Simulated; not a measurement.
# Diffusion in liquid BaF₂

96 atoms of BaF₂, liquid at about 1710 K and 4.08 g/cm³, followed by molecular dynamics with forces from PBE. The plot shows the mean square of the distance that atoms have moved after a given time.

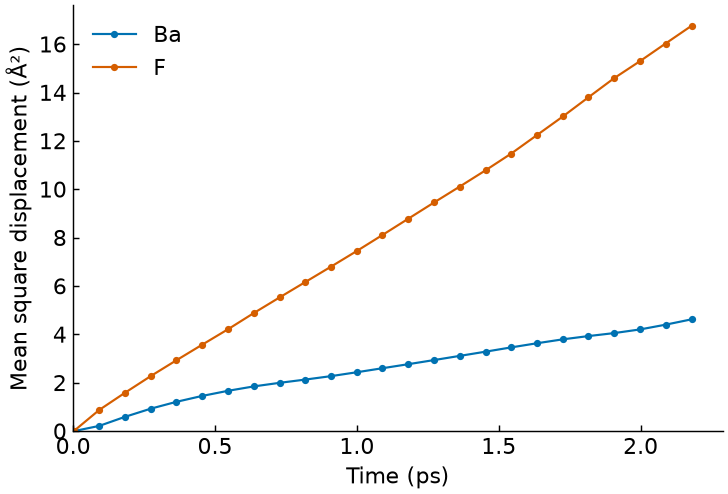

F reaches 16.8 Å² after 2.2 ps and Ba 4.6 Å². The slope of the second half, divided by six, gives diffusion coefficients of about 1 × 10⁻⁴ cm²/s for F and 3 × 10⁻⁵ cm²/s for Ba; a run this short in a cell this small gives such values only roughly.

Unless a measurement is named, the values are calculated.

The run (dynamics of 2180 steps, PBE, BaF2, 96 atoms, k-mesh 1×1×1, cutoff 420 eV) took 14 min on 1 × NVIDIA GB200 with 32 threads of Arm Neoverse V2, shared host.
